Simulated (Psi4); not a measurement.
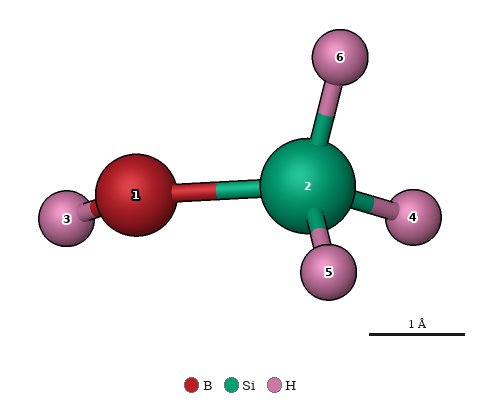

Fig. 1: The structure as given in the input (ball-and-stick view, seen at a tilt; atoms are numbered from 1 in the order of the input). Bond lengths as drawn: B–H 1.16 Å, B–Si 1.91 Å and H–Si 1.48 Å.

# BSiH$_{4}$: molecular dynamics (part 1 of 2)

BSiH$_{4}$, multiplicity 2, SMILES [BH][SiH3], computed with r2SCAN/3-21G, UKS (Psi4 1.11).

The geometry comes from this level: GFN2-xTB.

### Log
```
gradient() will perform analytic gradient computation.

   => Loading Basis Set <=

    Name: 3-21G
    Role: ORBITAL
    Keyword: BASIS

         ---------------------------------------------------------
                                   SCF
                              UKS Reference
                        1 Threads,   1525 MiB Core
         ---------------------------------------------------------

  ==> Geometry <==

    Molecular point group: c1
    Full point group: C1

    Geometry (in Angstrom), charge = 0, multiplicity = 2:

       Center              X                  Y                   Z               Mass
    ------------   -----------------  -----------------  -----------------  -----------------
         B            0.927891781379    -0.887264797675     0.580502613184    11.009305360000
         SI          -0.333558393922     0.336194079912    -0.218380772642    27.976926534650
         H            1.106416252558    -2.056440376477     0.816320165942     1.007825032230
         H           -1.707965943832    -0.146175215875    -0.720169806702     1.007825032230
         H            0.343159951368     1.192753721193    -1.340056797699     1.007825032230
         H           -0.618255761251     1.369539400606     0.964782891161     1.007825032230

  Running in c1 symmetry.

  Rotational constants: A =      2.47885  B =      0.40096  C =      0.39627 [cm^-1]
  Rotational constants: A =  74313.96528  B =  12020.55906  C =  11879.76108 [MHz]
  Nuclear repulsion =   41.843494614260081

  Charge       = 0
  Multiplicity = 2
  Electrons    = 23
  Nalpha       = 12
  Nbeta        = 11

  ==> Algorithm <==

  SCF Algorithm Type is DF.
  DIIS enabled.
  MOM disabled.
  Fractional occupation disabled.
  Guess Type is SAD.
  Energy threshold   = 1.00e-08
  Density threshold  = 1.00e-08
  Integral threshold = 1.00e-12

  ==> Primary Basis <==

  Basis Set: 3-21G
    Blend: 3-21G
    Number of shells: 20
    Number of basis functions: 30
    Number of Cartesian functions: 30
    Spherical Harmonics?: false
    Max angular momentum: 1

  ==> DFT Potential <==

   => LibXC <=

    Version 7.1.2

   => Composite Functional: R2SCAN <=

    r2SCAN Meta-GGA XC Functional  (0.1021/acs.jpclett.0c02405)

    Deriv               =              1
    GGA                 =           TRUE
    Meta                =           TRUE

    Exchange Hybrid     =          FALSE
    MP2 Hybrid          =          FALSE

   => Exchange Functionals <=

    1.0000   XC_MGGA_X_R2SCAN

   => Correlation Functionals <=

    1.0000   XC_MGGA_C_R2SCAN

   => LibXC Density Thresholds  <==

    XC_MGGA_C_R2SCAN:  1.00E-15
    XC_MGGA_X_R2SCAN:  1.00E-11

   => Molecular Quadrature <=

    Radial Scheme          =       TREUTLER
    Pruning Scheme         =           NONE
    Nuclear Scheme         =       TREUTLER

    Blocking Scheme        =         OCTREE
    BS radius alpha        =              1
    Pruning alpha          =              1
    Radial Points          =             75
    Spherical Points       =            302
    Total Points           =         130239
    Total Blocks           =           1036
    Max Points             =            256
    Max Functions          =             30
    Weights Tolerance      =       1.00E-15

   => Loading Basis Set <=

    Name: (3-21G AUX)
    Role: JKFIT
    Keyword: DF_BASIS_SCF

  ==> Integral Setup <==

  DFHelper Memory: AOs need 0.003 GiB; user supplied 0.873 GiB.
  SCF_SUBTYPE=INCORE selected. In-core MEM_DF algorithm will be used.
  Using in-core AOs.

  ==> MemDFJK: Density-Fitted J/K Matrices <==

    J tasked:                   Yes
    K tasked:                    No
    wK tasked:                   No
    Memory [MiB]:               893
    Algorithm:                 Core
    Schwarz Cutoff:           1E-12
    Mask sparsity (%):       0.2222
    Fitting Condition:        1E-10

   => Auxiliary Basis Set <=

  Basis Set: (3-21G AUX)
    Blend: DEF2-UNIVERSAL-JKFIT
    Number of shells: 87
    Number of basis functions: 324
    Number of Cartesian functions: 324
    Spherical Harmonics?: false
    Max angular momentum: 4

  Cached 100.0% of DFT collocation blocks in 0.245 [GiB].

  Minimum eigenvalue in the overlap matrix is 1.4628460414E-02.
  Reciprocal condition number of the overlap matrix is 4.0743132561E-03.
    Using symmetric orthogonalization.

  ==> Pre-Iterations <==

  SCF Guess: Superposition of Atomic Densities via on-the-fly atomic UHF (no occupation information).

   -------------------------
    Irrep   Nso     Nmo
   -------------------------
     A         30      30
   -------------------------
    Total      30      30
   -------------------------

  ==> Iterations <==

                           Total Energy        Delta E     RMS |[F,P]|

   @DF-UKS iter SAD:  -314.35529519344152   -3.14355e+02   0.00000e+00
   @DF-UKS iter   1:  -314.82212041879927   -4.66825e-01   7.06541e-03 DIIS/ADIIS
   @DF-UKS iter   2:  -314.83411636120138   -1.19959e-02   5.78255e-03 DIIS/ADIIS
   @DF-UKS iter   3:  -314.85990645810483   -2.57901e-02   6.63512e-04 DIIS/ADIIS
   @DF-UKS iter   4:  -314.86034127970356   -4.34822e-04   1.80429e-04 DIIS/ADIIS
   @DF-UKS iter   5:  -314.86037318180178   -3.19021e-05   5.74813e-05 DIIS
   @DF-UKS iter   6:  -314.86037666690004   -3.48510e-06   1.32628e-05 DIIS
   @DF-UKS iter   7:  -314.86037693275239   -2.65852e-07   4.95711e-06 DIIS
   @DF-UKS iter   8:  -314.86037698484455   -5.20922e-08   1.53145e-06 DIIS
   @DF-UKS iter   9:  -314.86037699796248   -1.31179e-08   8.10229e-07 DIIS
   @DF-UKS iter  10:  -314.86037700263006   -4.66758e-09   2.80034e-07 DIIS
   @DF-UKS iter  11:  -314.86037700353461   -9.04549e-10   1.41716e-07 DIIS
   @DF-UKS iter  12:  -314.86037700362641   -9.18021e-11   3.51884e-08 DIIS
   @DF-UKS iter  13:  -314.86037700363369   -7.27596e-12   9.94773e-09 DIIS
  Energy and wave function converged.

  ==> Post-Iterations <==

   Electrons on quadrature grid:
      Nalpha   =   11.9999980291 ; deviation = -1.971e-06
      Nbeta    =   10.9999989536 ; deviation = -1.046e-06
      Ntotal   =   22.9999969827 ; deviation = -3.017e-06

   @Spin Contamination Metric:   3.871812659E-03
   @S^2 Expected:                7.500000000E-01
   @S^2 Observed:                7.538718127E-01
   @S   Expected:                5.000000000E-01
   @S   Observed:                5.000000000E-01

    Orbital Energies [Eh]
    ---------------------

    Alpha Occupied:

       1A    -65.350484     2A     -6.647935     3A     -5.173269
       4A     -3.514737     5A     -3.514178     6A     -3.514069
       7A     -0.537715     8A     -0.442454     9A     -0.341120
      10A     -0.328914    11A     -0.310048    12A     -0.186979

    Alpha Virtual:

      13A     -0.129197    14A      0.046436    15A      0.067366
      16A      0.068805    17A      0.092742    18A      0.214899
      19A      0.318874    20A      0.322772    21A      0.357087
      22A      0.385713    23A      0.432866    24A      0.466994
      25A      0.478981    26A      0.903989    27A      1.064878
      28A      1.071454    29A      1.086816    30A      1.144984

    Beta Occupied:

       1A    -65.350671     2A     -6.637605     3A     -5.173445
       4A     -3.514905     5A     -3.514584     6A     -3.514248
       7A     -0.527651     8A     -0.422042     9A     -0.330501
      10A     -0.327817    11A     -0.302071

    Beta Virtual:

      12A     -0.103072    13A     -0.074295    14A      0.055635
      15A      0.073229    16A      0.085706    17A      0.105439
      18A      0.228839    19A      0.324075    20A      0.326739
      21A      0.365363    22A      0.406596    23A      0.453831
      24A      0.503845    25A      0.544931    26A      0.943923
      27A      1.067027    28A      1.077353    29A      1.101320
      30A      1.140422

    Final Occupation by Irrep:
              A
    DOCC [    11 ]
    SOCC [     1 ]
    NA   [    12 ]
    NB   [    11 ]

  @DF-UKS Final Energy:  -314.86037700363369

   => Energetics <=

    Nuclear Repulsion Energy =             41.8434946142600808
    One-Electron Energy =                -517.1318339698207183
    Two-Electron Energy =                 186.6169047340894167
    DFT Exchange-Correlation Energy =     -26.1889423821624661
    Empirical Dispersion Energy =           0.0000000000000000
    VV10 Nonlocal Energy =                  0.0000000000000000
    Total Energy =                       -314.8603770036336869

  UHF NO Occupations:
  HONO-2 :   10  A 1.9996041
  HONO-1 :   11  A 1.9989295
  HONO-0 :   12  A 1.0000000
  LUNO+0 :   13  A 0.0010705
  LUNO+1 :   14  A 0.0003959
  LUNO+2 :   15  A 0.0002826
  LUNO+3 :   16  A 0.0001782

Computation Completed

Properties will be evaluated at   0.000000,   0.000000,   0.000000 [a0]

Properties computed using the SCF density matrix

 Multipole Moments:

 ------------------------------------------------------------------------------------
     Multipole            Electronic (a.u.)      Nuclear  (a.u.)        Total (a.u.)
 ------------------------------------------------------------------------------------

 L = 1.  Multiply by 2.5417464519 to convert [e a0] to [Debye]
 Dipole X            :          1.6720688           -1.7139894           -0.0419205
 Dipole Y            :         -1.3582442            1.1906610           -0.1675832
 Dipole Z            :          0.7630899           -0.8200302           -0.0569403
 Magnitude           :                                                    0.1818892

 ------------------------------------------------------------------------------------

	total time  =          9 seconds =       0.15 minutes

         ------------------------------------------------------------
                                   SCF GRAD
         ------------------------------------------------------------

  ==> Geometry <==

    Molecular point group: c1
    Full point group: C1

    Geometry (in Angstrom), charge = 0, multiplicity = 2:

       Center              X                  Y                   Z               Mass
    ------------   -----------------  -----------------  -----------------  -----------------
         B            0.927891781379    -0.887264797675     0.580502613184    11.009305360000
         SI          -0.333558393922     0.336194079912    -0.218380772642    27.976926534650
         H            1.106416252558    -2.056440376477     0.816320165942     1.007825032230
         H           -1.707965943832    -0.146175215875    -0.720169806702     1.007825032230
         H            0.343159951368     1.192753721193    -1.340056797699     1.007825032230
         H           -0.618255761251     1.369539400606     0.964782891161     1.007825032230

  Nuclear repulsion =   41.843494614260081

  ==> Basis Set <==

  Basis Set: 3-21G
    Blend: 3-21G
    Number of shells: 20
    Number of basis functions: 30
    Number of Cartesian functions: 30
    Spherical Harmonics?: false
    Max angular momentum: 1

  ==> DFJKGrad: Density-Fitted SCF Gradients <==

    Gradient:                    1
    J tasked:                  Yes
    K tasked:                   No
    wK tasked:                  No
    Integrals threads:           1
    Memory [MiB]:             1144
    Schwarz Cutoff:          1E-12
    Fitting Condition:       1E-10

   => Auxiliary Basis Set <=

  Basis Set: (3-21G AUX)
    Blend: DEF2-UNIVERSAL-JKFIT
    Number of shells: 87
    Number of basis functions: 324
    Number of Cartesian functions: 324
    Spherical Harmonics?: false
    Max angular momentum: 4

  ==> DFT Potential <==

   => LibXC <=

    Version 7.1.2

   => Composite Functional: R2SCAN <=

    r2SCAN Meta-GGA XC Functional  (0.1021/acs.jpclett.0c02405)

    Deriv               =              1
    GGA                 =           TRUE
    Meta                =           TRUE

    Exchange Hybrid     =          FALSE
    MP2 Hybrid          =          FALSE

   => Exchange Functionals <=

    1.0000   XC_MGGA_X_R2SCAN

   => Correlation Functionals <=

    1.0000   XC_MGGA_C_R2SCAN

   => LibXC Density Thresholds  <==

    XC_MGGA_C_R2SCAN:  1.00E-15
    XC_MGGA_X_R2SCAN:  1.00E-11

   => Molecular Quadrature <=

    Radial Scheme          =       TREUTLER
    Pruning Scheme         =           NONE
    Nuclear Scheme         =       TREUTLER

    Blocking Scheme        =         OCTREE
    BS radius alpha        =              1
    Pruning alpha          =              1
    Radial Points          =             75
    Spherical Points       =            302
    Total Points           =         130239
    Total Blocks           =           1036
    Max Points             =            256
    Max Functions          =             30
    Weights Tolerance      =       1.00E-15

  -Total Gradient:
     Atom            X                  Y                   Z
    ------   -----------------  -----------------  -----------------
       1       -0.012488351433     0.018217409508    -0.002918821076
       2        0.016217068679    -0.033611133735     0.000641184475
       3        0.001505315823    -0.005918661724    -0.000502822759
       4       -0.009466645940    -0.002805969737    -0.002124494131
       5        0.007089530052     0.010825587268    -0.011924116678
       6       -0.002148907708     0.013773253585     0.017029371492

	total time  =          1 seconds =       0.02 minutes
```

Time and hardware: the Psi4 run behind this (6 atoms in its input) took 2.8 min (wall time) on one thread of AMD EPYC 7B13 (Zen 3). The host was shared with other jobs.
